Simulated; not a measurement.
# Molecular dynamics, with input and output: AlN2H5O (part 1 of 6)

- system: AlN2H5O
- method: RKS PBE0-D4/STO-3G

It belongs to a series of runs on one base structure; here: dynamics from the start. Figures and captions count atoms from 1; the log counts them from 0 in places.

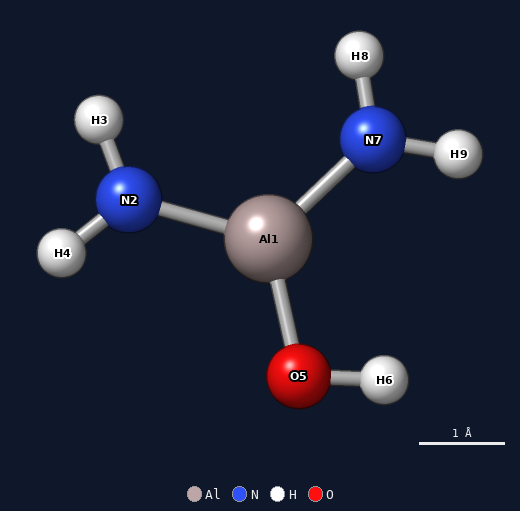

Figure 1. The structure as given in the input (ball-and-stick view, seen at a tilt; atoms are numbered from 1 in the order of the input). Sticks mark near contacts.

### Input file
```yaml
crystal:
  periodic: [false, false, false]
  atoms:
    - { symbol: Al, position_ang: [0.029132, -0.111313, 0.116043] }
    - { symbol: "N", position_ang: [-0.072095, -0.069621, 1.840593] }
    - { symbol: H, position_ang: [-0.940946, -0.045666, 2.39279] }
    - { symbol: H, position_ang: [0.735673, -0.068864, 2.479137] }
    - { symbol: O, position_ang: [1.580904, -0.149077, -0.594086] }
    - { symbol: H, position_ang: [1.403037, -0.172844, -1.593848] }
    - { symbol: "N", position_ang: [-1.417781, -0.114932, -0.837574] }
    - { symbol: H, position_ang: [-2.376576, -0.089685, -0.461242] }
    - { symbol: H, position_ang: [-1.464548, -0.129898, -1.866712] }
basis:
  gaussian: { orbitals: STO-3G }
hamiltonian:
  xc: pbe0
  dispersion: d4
md:
  timestep: 1.0
  n_steps: 250
  ensemble: nvt_langevin
  temperature: 500.0
  initial_velocities: maxwell_boltzmann
  seed: 533307
  friction: 0.01
  temperature_schedule:
    - { n_steps: 62, end_temperature: 500.0 }
    - { n_steps: 188, end_temperature: 1500.0 }
```

Hardware: 1 thread of Intel Xeon @ 2.50GHz (Skylake/Cascade Lake), 189 GiB of memory available, shared host.

Launched with:
```bash
dft run input.yaml --threads 1 --pin off --max-ram 2048MiB --backend cpu --events-out ev --progress --plain --runs-dir out
```

### The program's output
```
Engine: dft, x86_64-unknown-linux-gnu
Functional definition: PBE0
  parameter a = 0.25
  parameter kappa = 0.804
  parameter beta = 0.06672455060314922
  exchange = (1 - a)*pbe_x(kappa = kappa, mu = beta*pi^2/3) + a*exact_x
  correlation = pbe_c(beta = beta)
405 factors; integrals over basis functions are off by at most 1.5e-5 eV
mean field evaluation 1: about -11547.6434 eV, gradient 3.6e1 eV
mean field evaluation 2: about -11547.9475 eV, gradient 3.5e1 eV
mean field evaluation 4: about -11551.5914 eV, gradient 7.7e-1 eV
mean field evaluation 8: about -11551.5677 eV, gradient 5.7e-3 eV
mean field -11551.56774439 eV, -424.5122846725 hartree, gradient 1.7e-5 eV, S^2 0.000000; 0 other end points of the search recorded, 0 dependent functions left out
the calculation of the forces begins
reference -11551.56776257 eV, -424.5122853408 hartree; 20, 20 occupied and 9, 9 virtual orbitals, 405 factors
md step     0: t =     0.00 fs  T =   444.4 K (target 500.0 K)  F+E_penalty+E_count = -11551.68630471 eV  E_kin = 0.517040 eV  (21 SCF iters)
these checks for a lower state are left out or cut short: starts, cluster_reference, orbital_swaps, neighbouring_geometries, increment
405 factors; integrals over basis functions are off by at most 1.5e-5 eV
mean field evaluation 16: about -11551.4570 eV, gradient 1.1e-1 eV
mean field -11551.45707826 eV, -424.5082177670 hartree, gradient 9.5e-6 eV, S^2 0.000000; 0 other end points of the search recorded, 0 dependent functions left out
the calculation of the forces begins
reference -11551.45709648 eV, -424.5082184367 hartree; 20, 20 occupied and 9, 9 virtual orbitals, 405 factors
md step     1: t =     1.00 fs  T =   347.5 K (target 500.0 K)  F+E_penalty+E_count = -11551.57504819 eV  E_kin = 0.404259 eV  (25 SCF iters, 3 dispersion substeps)
[... from here on the SCF iterations and repeated set-up lines of each step are left out, up to the last step ...]
md step     2: t =     2.00 fs  T =   266.3 K (target 500.0 K)  F+E_penalty+E_count = -11551.42408536 eV  E_kin = 0.309835 eV  (25 SCF iters, 3 dispersion substeps)
md step     3: t =     3.00 fs  T =   296.8 K (target 500.0 K)  F+E_penalty+E_count = -11551.49372506 eV  E_kin = 0.345232 eV  (25 SCF iters, 3 dispersion substeps)
md step     4: t =     4.00 fs  T =   352.6 K (target 500.0 K)  F+E_penalty+E_count = -11551.54837406 eV  E_kin = 0.410148 eV  (26 SCF iters, 3 dispersion substeps)
md step     5: t =     5.00 fs  T =   267.9 K (target 500.0 K)  F+E_penalty+E_count = -11551.43791912 eV  E_kin = 0.311673 eV  (26 SCF iters, 3 dispersion substeps)
md step     6: t =     6.00 fs  T =   158.2 K (target 500.0 K)  F+E_penalty+E_count = -11551.31097772 eV  E_kin = 0.184033 eV  (25 SCF iters, 3 dispersion substeps)
md step     7: t =     7.00 fs  T =   166.1 K (target 500.0 K)  F+E_penalty+E_count = -11551.30755331 eV  E_kin = 0.193285 eV  (26 SCF iters, 3 dispersion substeps)
md step     8: t =     8.00 fs  T =   269.1 K (target 500.0 K)  F+E_penalty+E_count = -11551.43020906 eV  E_kin = 0.313023 eV  (26 SCF iters, 3 dispersion substeps)
md step     9: t =     9.00 fs  T =   317.9 K (target 500.0 K)  F+E_penalty+E_count = -11551.50416523 eV  E_kin = 0.369837 eV  (26 SCF iters, 3 dispersion substeps)
md step    10: t =    10.00 fs  T =   195.0 K (target 500.0 K)  F+E_penalty+E_count = -11551.37135325 eV  E_kin = 0.226854 eV  (26 SCF iters, 3 dispersion substeps)
md step    11: t =    11.00 fs  T =   137.9 K (target 500.0 K)  F+E_penalty+E_count = -11551.28135287 eV  E_kin = 0.160480 eV  (26 SCF iters, 3 dispersion substeps)
md step    12: t =    12.00 fs  T =   239.5 K (target 500.0 K)  F+E_penalty+E_count = -11551.42492091 eV  E_kin = 0.278569 eV  (25 SCF iters, 3 dispersion substeps)
md step    13: t =    13.00 fs  T =   307.6 K (target 500.0 K)  F+E_penalty+E_count = -11551.50051310 eV  E_kin = 0.357886 eV  (26 SCF iters, 3 dispersion substeps)
md step    14: t =    14.00 fs  T =   250.9 K (target 500.0 K)  F+E_penalty+E_count = -11551.42388360 eV  E_kin = 0.291843 eV  (26 SCF iters, 3 dispersion substeps)
md step    15: t =    15.00 fs  T =   237.8 K (target 500.0 K)  F+E_penalty+E_count = -11551.36936150 eV  E_kin = 0.276648 eV  (26 SCF iters, 3 dispersion substeps)
md step    16: t =    16.00 fs  T =   339.5 K (target 500.0 K)  F+E_penalty+E_count = -11551.43794085 eV  E_kin = 0.394939 eV  (22 SCF iters, 3 dispersion substeps)
md step    17: t =    17.00 fs  T =   450.4 K (target 500.0 K)  F+E_penalty+E_count = -11551.57579018 eV  E_kin = 0.524018 eV  (24 SCF iters, 3 dispersion substeps)
md step    18: t =    18.00 fs  T =   461.2 K (target 500.0 K)  F+E_penalty+E_count = -11551.59206380 eV  E_kin = 0.536515 eV  (25 SCF iters, 3 dispersion substeps)
md step    19: t =    19.00 fs  T =   364.1 K (target 500.0 K)  F+E_penalty+E_count = -11551.44567422 eV  E_kin = 0.423588 eV  (24 SCF iters, 3 dispersion substeps)
md step    20: t =    20.00 fs  T =   366.5 K (target 500.0 K)  F+E_penalty+E_count = -11551.44104035 eV  E_kin = 0.426352 eV  (25 SCF iters, 3 dispersion substeps)
md step    21: t =    21.00 fs  T =   409.4 K (target 500.0 K)  F+E_penalty+E_count = -11551.53143769 eV  E_kin = 0.476259 eV  (26 SCF iters, 3 dispersion substeps)
md step    22: t =    22.00 fs  T =   425.0 K (target 500.0 K)  F+E_penalty+E_count = -11551.49173480 eV  E_kin = 0.494437 eV  (26 SCF iters, 3 dispersion substeps)
md step    23: t =    23.00 fs  T =   293.1 K (target 500.0 K)  F+E_penalty+E_count = -11551.35317611 eV  E_kin = 0.340964 eV  (26 SCF iters, 3 dispersion substeps)
md step    24: t =    24.00 fs  T =   269.5 K (target 500.0 K)  F+E_penalty+E_count = -11551.28115693 eV  E_kin = 0.313547 eV  (25 SCF iters, 3 dispersion substeps)
md step    25: t =    25.00 fs  T =   313.5 K (target 500.0 K)  F+E_penalty+E_count = -11551.33830857 eV  E_kin = 0.364751 eV  (25 SCF iters, 3 dispersion substeps)
md step    26: t =    26.00 fs  T =   381.4 K (target 500.0 K)  F+E_penalty+E_count = -11551.42776131 eV  E_kin = 0.443672 eV  (26 SCF iters, 3 dispersion substeps)
md step    27: t =    27.00 fs  T =   360.1 K (target 500.0 K)  F+E_penalty+E_count = -11551.40663146 eV  E_kin = 0.418896 eV  (25 SCF iters, 3 dispersion substeps)
md step    28: t =    28.00 fs  T =   267.6 K (target 500.0 K)  F+E_penalty+E_count = -11551.29265362 eV  E_kin = 0.311277 eV  (26 SCF iters, 3 dispersion substeps)
md step    29: t =    29.00 fs  T =   285.1 K (target 500.0 K)  F+E_penalty+E_count = -11551.32499534 eV  E_kin = 0.331613 eV  (24 SCF iters, 3 dispersion substeps)
md step    30: t =    30.00 fs  T =   401.8 K (target 500.0 K)  F+E_penalty+E_count = -11551.46100215 eV  E_kin = 0.467376 eV  (26 SCF iters, 3 dispersion substeps)
md step    31: t =    31.00 fs  T =   389.2 K (target 500.0 K)  F+E_penalty+E_count = -11551.46672155 eV  E_kin = 0.452719 eV  (25 SCF iters, 3 dispersion substeps)
md step    32: t =    32.00 fs  T =   311.3 K (target 500.0 K)  F+E_penalty+E_count = -11551.36187164 eV  E_kin = 0.362179 eV  (25 SCF iters, 3 dispersion substeps)
md step    33: t =    33.00 fs  T =   319.2 K (target 500.0 K)  F+E_penalty+E_count = -11551.31556407 eV  E_kin = 0.371388 eV  (25 SCF iters, 3 dispersion substeps)
md step    34: t =    34.00 fs  T =   384.6 K (target 500.0 K)  F+E_penalty+E_count = -11551.41908877 eV  E_kin = 0.447477 eV  (22 SCF iters, 3 dispersion substeps)
md step    35: t =    35.00 fs  T =   499.9 K (target 500.0 K)  F+E_penalty+E_count = -11551.51552971 eV  E_kin = 0.581544 eV  (25 SCF iters, 3 dispersion substeps)
md step    36: t =    36.00 fs  T =   401.3 K (target 500.0 K)  F+E_penalty+E_count = -11551.42765102 eV  E_kin = 0.466851 eV  (23 SCF iters, 3 dispersion substeps)
md step    37: t =    37.00 fs  T =   277.8 K (target 500.0 K)  F+E_penalty+E_count = -11551.32080763 eV  E_kin = 0.323151 eV  (25 SCF iters, 3 dispersion substeps)
md step    38: t =    38.00 fs  T =   337.6 K (target 500.0 K)  F+E_penalty+E_count = -11551.39450265 eV  E_kin = 0.392752 eV  (25 SCF iters, 3 dispersion substeps)
md step    39: t =    39.00 fs  T =   408.9 K (target 500.0 K)  F+E_penalty+E_count = -11551.47915409 eV  E_kin = 0.475687 eV  (26 SCF iters, 3 dispersion substeps)
md step    40: t =    40.00 fs  T =   359.9 K (target 500.0 K)  F+E_penalty+E_count = -11551.41604700 eV  E_kin = 0.418674 eV  (26 SCF iters, 3 dispersion substeps)
md step    41: t =    41.00 fs  T =   260.9 K (target 500.0 K)  F+E_penalty+E_count = -11551.31606204 eV  E_kin = 0.303490 eV  (26 SCF iters, 3 dispersion substeps)
md step    42: t =    42.00 fs  T =   278.2 K (target 500.0 K)  F+E_penalty+E_count = -11551.32138421 eV  E_kin = 0.323670 eV  (26 SCF iters, 3 dispersion substeps)
md step    43: t =    43.00 fs  T =   417.6 K (target 500.0 K)  F+E_penalty+E_count = -11551.41231383 eV  E_kin = 0.485823 eV  (26 SCF iters, 3 dispersion substeps)
md step    44: t =    44.00 fs  T =   418.5 K (target 500.0 K)  F+E_penalty+E_count = -11551.40589863 eV  E_kin = 0.486859 eV  (26 SCF iters, 3 dispersion substeps)
md step    45: t =    45.00 fs  T =   340.8 K (target 500.0 K)  F+E_penalty+E_count = -11551.27895286 eV  E_kin = 0.396468 eV  (26 SCF iters, 3 dispersion substeps)
md step    46: t =    46.00 fs  T =   311.6 K (target 500.0 K)  F+E_penalty+E_count = -11551.29641150 eV  E_kin = 0.362525 eV  (24 SCF iters, 3 dispersion substeps)
md step    47: t =    47.00 fs  T =   405.9 K (target 500.0 K)  F+E_penalty+E_count = -11551.42551334 eV  E_kin = 0.472194 eV  (26 SCF iters, 3 dispersion substeps)
md step    48: t =    48.00 fs  T =   434.8 K (target 500.0 K)  F+E_penalty+E_count = -11551.42915247 eV  E_kin = 0.505854 eV  (25 SCF iters, 3 dispersion substeps)
md step    49: t =    49.00 fs  T =   343.8 K (target 500.0 K)  F+E_penalty+E_count = -11551.32408673 eV  E_kin = 0.399980 eV  (25 SCF iters, 3 dispersion substeps)
md step    50: t =    50.00 fs  T =   304.0 K (target 500.0 K)  F+E_penalty+E_count = -11551.27003155 eV  E_kin = 0.353696 eV  (25 SCF iters, 3 dispersion substeps)
md step    51: t =    51.00 fs  T =   364.4 K (target 500.0 K)  F+E_penalty+E_count = -11551.36019869 eV  E_kin = 0.423896 eV  (25 SCF iters, 3 dispersion substeps)
md step    52: t =    52.00 fs  T =   495.3 K (target 500.0 K)  F+E_penalty+E_count = -11551.47595583 eV  E_kin = 0.576245 eV  (22 SCF iters, 3 dispersion substeps)
md step    53: t =    53.00 fs  T =   425.5 K (target 500.0 K)  F+E_penalty+E_count = -11551.42607327 eV  E_kin = 0.494969 eV  (25 SCF iters, 3 dispersion substeps)
md step    54: t =    54.00 fs  T =   308.6 K (target 500.0 K)  F+E_penalty+E_count = -11551.30470646 eV  E_kin = 0.359013 eV  (25 SCF iters, 3 dispersion substeps)
md step    55: t =    55.00 fs  T =   356.2 K (target 500.0 K)  F+E_penalty+E_count = -11551.36156427 eV  E_kin = 0.414343 eV  (25 SCF iters, 3 dispersion substeps)
md step    56: t =    56.00 fs  T =   458.5 K (target 500.0 K)  F+E_penalty+E_count = -11551.48122292 eV  E_kin = 0.533336 eV  (25 SCF iters, 3 dispersion substeps)
md step    57: t =    57.00 fs  T =   420.4 K (target 500.0 K)  F+E_penalty+E_count = -11551.45998297 eV  E_kin = 0.489083 eV  (25 SCF iters, 3 dispersion substeps)
md step    58: t =    58.00 fs  T =   354.1 K (target 500.0 K)  F+E_penalty+E_count = -11551.35821534 eV  E_kin = 0.411882 eV  (25 SCF iters, 3 dispersion substeps)
md step    59: t =    59.00 fs  T =   353.6 K (target 500.0 K)  F+E_penalty+E_count = -11551.34531846 eV  E_kin = 0.411404 eV  (25 SCF iters, 3 dispersion substeps)
md step    60: t =    60.00 fs  T =   426.9 K (target 500.0 K)  F+E_penalty+E_count = -11551.42596862 eV  E_kin = 0.496600 eV  (25 SCF iters, 3 dispersion substeps)
md step    61: t =    61.00 fs  T =   428.9 K (target 500.0 K)  F+E_penalty+E_count = -11551.46081717 eV  E_kin = 0.498909 eV  (25 SCF iters, 3 dispersion substeps)
md step    62: t =    62.00 fs  T =   422.4 K (target 500.0 K)  F+E_penalty+E_count = -11551.41099478 eV  E_kin = 0.491363 eV  (25 SCF iters, 3 dispersion substeps)
md step    63: t =    63.00 fs  T =   356.1 K (target 502.7 K)  F+E_penalty+E_count = -11551.34240057 eV  E_kin = 0.414233 eV  (25 SCF iters, 3 dispersion substeps)
md step    64: t =    64.00 fs  T =   356.2 K (target 508.0 K)  F+E_penalty+E_count = -11551.37081542 eV  E_kin = 0.414379 eV  (25 SCF iters, 3 dispersion substeps)
md step    65: t =    65.00 fs  T =   418.3 K (target 513.3 K)  F+E_penalty+E_count = -11551.44413856 eV  E_kin = 0.486570 eV  (25 SCF iters, 3 dispersion substeps)
md step    66: t =    66.00 fs  T =   415.6 K (target 518.6 K)  F+E_penalty+E_count = -11551.42700665 eV  E_kin = 0.483532 eV  (25 SCF iters, 3 dispersion substeps)
md step    67: t =    67.00 fs  T =   382.7 K (target 523.9 K)  F+E_penalty+E_count = -11551.36220635 eV  E_kin = 0.445267 eV  (25 SCF iters, 3 dispersion substeps)
md step    68: t =    68.00 fs  T =   379.8 K (target 529.3 K)  F+E_penalty+E_count = -11551.35829895 eV  E_kin = 0.441861 eV  (25 SCF iters, 3 dispersion substeps)
md step    69: t =    69.00 fs  T =   372.1 K (target 534.6 K)  F+E_penalty+E_count = -11551.38348672 eV  E_kin = 0.432887 eV  (25 SCF iters, 3 dispersion substeps)
md step    70: t =    70.00 fs  T =   353.3 K (target 539.9 K)  F+E_penalty+E_count = -11551.38594636 eV  E_kin = 0.410979 eV  (22 SCF iters, 3 dispersion substeps)
md step    71: t =    71.00 fs  T =   313.0 K (target 545.2 K)  F+E_penalty+E_count = -11551.36675864 eV  E_kin = 0.364140 eV  (24 SCF iters, 3 dispersion substeps)
md step    72: t =    72.00 fs  T =   289.3 K (target 550.5 K)  F+E_penalty+E_count = -11551.33289331 eV  E_kin = 0.336523 eV  (25 SCF iters, 3 dispersion substeps)
md step    73: t =    73.00 fs  T =   293.6 K (target 555.9 K)  F+E_penalty+E_count = -11551.33026191 eV  E_kin = 0.341555 eV  (24 SCF iters, 3 dispersion substeps)
md step    74: t =    74.00 fs  T =   298.1 K (target 561.2 K)  F+E_penalty+E_count = -11551.35648190 eV  E_kin = 0.346802 eV  (25 SCF iters, 3 dispersion substeps)
md step    75: t =    75.00 fs  T =   269.9 K (target 566.5 K)  F+E_penalty+E_count = -11551.37002359 eV  E_kin = 0.313985 eV  (26 SCF iters, 3 dispersion substeps)
md step    76: t =    76.00 fs  T =   303.2 K (target 571.8 K)  F+E_penalty+E_count = -11551.37572977 eV  E_kin = 0.352720 eV  (25 SCF iters, 3 dispersion substeps)
md step    77: t =    77.00 fs  T =   293.9 K (target 577.1 K)  F+E_penalty+E_count = -11551.38524728 eV  E_kin = 0.341941 eV  (26 SCF iters, 3 dispersion substeps)
md step    78: t =    78.00 fs  T =   297.2 K (target 582.4 K)  F+E_penalty+E_count = -11551.39521541 eV  E_kin = 0.345798 eV  (24 SCF iters, 3 dispersion substeps)
md step    79: t =    79.00 fs  T =   297.8 K (target 587.8 K)  F+E_penalty+E_count = -11551.42417868 eV  E_kin = 0.346455 eV  (25 SCF iters, 3 dispersion substeps)
md step    80: t =    80.00 fs  T =   350.6 K (target 593.1 K)  F+E_penalty+E_count = -11551.45962680 eV  E_kin = 0.407825 eV  (25 SCF iters, 3 dispersion substeps)
md step    81: t =    81.00 fs  T =   346.1 K (target 598.4 K)  F+E_penalty+E_count = -11551.49039805 eV  E_kin = 0.402647 eV  (25 SCF iters, 3 dispersion substeps)
md step    82: t =    82.00 fs  T =   316.0 K (target 603.7 K)  F+E_penalty+E_count = -11551.48464844 eV  E_kin = 0.367572 eV  (24 SCF iters, 3 dispersion substeps)
md step    83: t =    83.00 fs  T =   264.0 K (target 609.0 K)  F+E_penalty+E_count = -11551.45341921 eV  E_kin = 0.307168 eV  (25 SCF iters, 3 dispersion substeps)
md step    84: t =    84.00 fs  T =   286.2 K (target 614.4 K)  F+E_penalty+E_count = -11551.44618318 eV  E_kin = 0.332912 eV  (26 SCF iters, 3 dispersion substeps)
md step    85: t =    85.00 fs  T =   316.9 K (target 619.7 K)  F+E_penalty+E_count = -11551.46469885 eV  E_kin = 0.368716 eV  (25 SCF iters, 3 dispersion substeps)
md step    86: t =    86.00 fs  T =   306.8 K (target 625.0 K)  F+E_penalty+E_count = -11551.46078220 eV  E_kin = 0.356957 eV  (25 SCF iters, 3 dispersion substeps)
md step    87: t =    87.00 fs  T =   316.6 K (target 630.3 K)  F+E_penalty+E_count = -11551.43206526 eV  E_kin = 0.368273 eV  (25 SCF iters, 3 dispersion substeps)
md step    88: t =    88.00 fs  T =   300.4 K (target 635.6 K)  F+E_penalty+E_count = -11551.42162959 eV  E_kin = 0.349440 eV  (22 SCF iters, 3 dispersion substeps)
md step    89: t =    89.00 fs  T =   368.6 K (target 641.0 K)  F+E_penalty+E_count = -11551.44819490 eV  E_kin = 0.428844 eV  (26 SCF iters, 3 dispersion substeps)
md step    90: t =    90.00 fs  T =   384.7 K (target 646.3 K)  F+E_penalty+E_count = -11551.46959725 eV  E_kin = 0.447490 eV  (25 SCF iters, 3 dispersion substeps)
md step    91: t =    91.00 fs  T =   409.0 K (target 651.6 K)  F+E_penalty+E_count = -11551.45331938 eV  E_kin = 0.475791 eV  (25 SCF iters, 3 dispersion substeps)
md step    92: t =    92.00 fs  T =   416.4 K (target 656.9 K)  F+E_penalty+E_count = -11551.43249741 eV  E_kin = 0.484396 eV  (25 SCF iters, 3 dispersion substeps)
md step    93: t =    93.00 fs  T =   432.6 K (target 662.2 K)  F+E_penalty+E_count = -11551.43550758 eV  E_kin = 0.503273 eV  (25 SCF iters, 3 dispersion substeps)
md step    94: t =    94.00 fs  T =   442.4 K (target 667.6 K)  F+E_penalty+E_count = -11551.44227210 eV  E_kin = 0.514634 eV  (25 SCF iters, 3 dispersion substeps)
md step    95: t =    95.00 fs  T =   410.9 K (target 672.9 K)  F+E_penalty+E_count = -11551.44569759 eV  E_kin = 0.477974 eV  (25 SCF iters, 3 dispersion substeps)
md step    96: t =    96.00 fs  T =   433.4 K (target 678.2 K)  F+E_penalty+E_count = -11551.44124980 eV  E_kin = 0.504212 eV  (25 SCF iters, 3 dispersion substeps)
md step    97: t =    97.00 fs  T =   437.9 K (target 683.5 K)  F+E_penalty+E_count = -11551.42414693 eV  E_kin = 0.509431 eV  (25 SCF iters, 3 dispersion substeps)
md step    98: t =    98.00 fs  T =   444.6 K (target 688.8 K)  F+E_penalty+E_count = -11551.41556839 eV  E_kin = 0.517278 eV  (24 SCF iters, 3 dispersion substeps)
md step    99: t =    99.00 fs  T =   450.4 K (target 694.1 K)  F+E_penalty+E_count = -11551.42020127 eV  E_kin = 0.523934 eV  (25 SCF iters, 3 dispersion substeps)
md step   100: t =   100.00 fs  T =   372.0 K (target 699.5 K)  F+E_penalty+E_count = -11551.39006908 eV  E_kin = 0.432780 eV  (24 SCF iters, 3 dispersion substeps)
md step   101: t =   101.00 fs  T =   358.1 K (target 704.8 K)  F+E_penalty+E_count = -11551.36164432 eV  E_kin = 0.416636 eV  (25 SCF iters, 3 dispersion substeps)
md step   102: t =   102.00 fs  T =   352.1 K (target 710.1 K)  F+E_penalty+E_count = -11551.37412576 eV  E_kin = 0.409657 eV  (25 SCF iters, 3 dispersion substeps)
md step   103: t =   103.00 fs  T =   344.1 K (target 715.4 K)  F+E_penalty+E_count = -11551.36924431 eV  E_kin = 0.400251 eV  (25 SCF iters, 3 dispersion substeps)
md step   104: t =   104.00 fs  T =   376.7 K (target 720.7 K)  F+E_penalty+E_count = -11551.33947319 eV  E_kin = 0.438184 eV  (25 SCF iters, 3 dispersion substeps)
md step   105: t =   105.00 fs  T =   369.1 K (target 726.1 K)  F+E_penalty+E_count = -11551.34051280 eV  E_kin = 0.429389 eV  (25 SCF iters, 3 dispersion substeps)
md step   106: t =   106.00 fs  T =   423.7 K (target 731.4 K)  F+E_penalty+E_count = -11551.39032813 eV  E_kin = 0.492920 eV  (22 SCF iters, 3 dispersion substeps)
md step   107: t =   107.00 fs  T =   491.0 K (target 736.7 K)  F+E_penalty+E_count = -11551.44590949 eV  E_kin = 0.571213 eV  (25 SCF iters, 3 dispersion substeps)
md step   108: t =   108.00 fs  T =   501.2 K (target 742.0 K)  F+E_penalty+E_count = -11551.44424105 eV  E_kin = 0.583020 eV  (25 SCF iters, 3 dispersion substeps)
md step   109: t =   109.00 fs  T =   476.7 K (target 747.3 K)  F+E_penalty+E_count = -11551.41754580 eV  E_kin = 0.554547 eV  (25 SCF iters, 3 dispersion substeps)
md step   110: t =   110.00 fs  T =   555.8 K (target 752.7 K)  F+E_penalty+E_count = -11551.45702141 eV  E_kin = 0.646567 eV  (25 SCF iters, 3 dispersion substeps)
md step   111: t =   111.00 fs  T =   561.5 K (target 758.0 K)  F+E_penalty+E_count = -11551.48902621 eV  E_kin = 0.653228 eV  (25 SCF iters, 3 dispersion substeps)
```

Timing: the PBE0-D4/STO-3G dynamics run behind this (9 atoms in its input) took 12 min of wall time on one thread of Intel Xeon at 2.5 GHz (Skylake/Cascade Lake). The machine was shared with other jobs. The program was a development build.
